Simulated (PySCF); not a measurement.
C4H9NOSi2 (SMILES CC#C[SiH2]N([SiH3])[CH][O-]) (charge −1, doublet)

The calculation's input:

```
{"job": {"kind": "epr", "basis": "pcH-1"}, "charge": -1, "multiplicity": 2}
C      3.630337     0.329017     1.153310
C      2.501716     0.026174     0.286763
C      1.645930    -0.263774    -0.535709
Si    -0.002382    -0.517650    -1.321290
N     -1.559169    -0.401871    -0.546988
Si    -2.636646     0.958550    -0.110118
C     -2.063953    -1.242800     0.359483
O     -3.027768    -0.716793     1.056845
H      3.302714     0.459970     2.190745
H      4.372444    -0.476916     1.131750
H      4.116904     1.253566     0.830963
H     -0.105637     0.409433    -2.457173
H      0.004944    -1.962879    -1.712952
H     -2.385808     1.646978     1.157504
H     -2.096735     1.968840    -1.087633
H     -4.000413     0.793470    -0.629337
H     -1.703476    -2.251286     0.522848
```

Launched as:

```sh
OMP_NUM_THREADS=1 python probes_run.py task.json out
```

Geometry: GFN2-xTB.

These are results of UKS B3LYP, pcH-1 on C H N O Si, non-relativistic, mean-field spin-orbit, GIAO in PySCF, not measurements.

Question: What will maps of the electron density, electron localisation function and spin density show?

Answer: C–O (1.30 Å): ρ at the midpoint is about 2.7 e/Å³; the ELF peaks at about 0.85 between the atoms (a short, strongly polar bond).
C–N (1.34 Å): ρ is about 2.4 e/Å³ halfway; the ELF peaks at about 0.90 between the atoms (a covalent bond).
C–H (1.08 Å): ρ is about 2 e/Å³ halfway; the ELF climbs to about 1 towards the hydrogen, as it does in any bond to H; a covalent bond by its length.
The unpaired spin (1 electron) lies mostly on C7 (about 0.3), Si4 (about 0.2), O8 (about 0.1) and C2 (about 0.1), in electrons by Hirshfeld's partition.

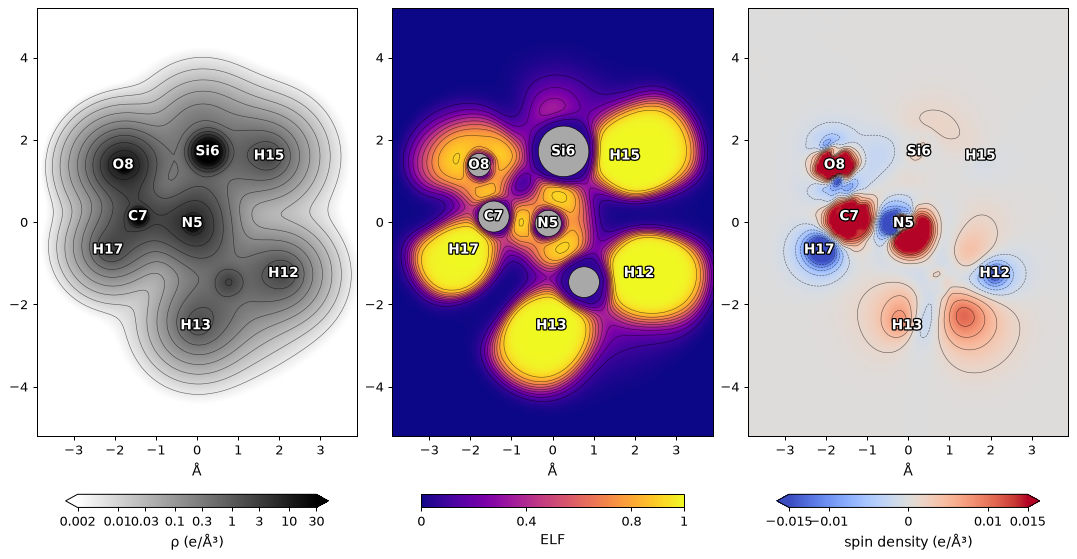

Computed electron density, electron localisation function and spin density on the plane of atoms Si6, N5 and C7, in this order. Grey discs cover the atomic cores in the ELF map. 

Run time: the PySCF run behind this (17 atoms in its input) took 2.3 min on one thread of Arm Neoverse V1, with a peak memory of 1.1 GiB. The host was shared, so the time is rough.
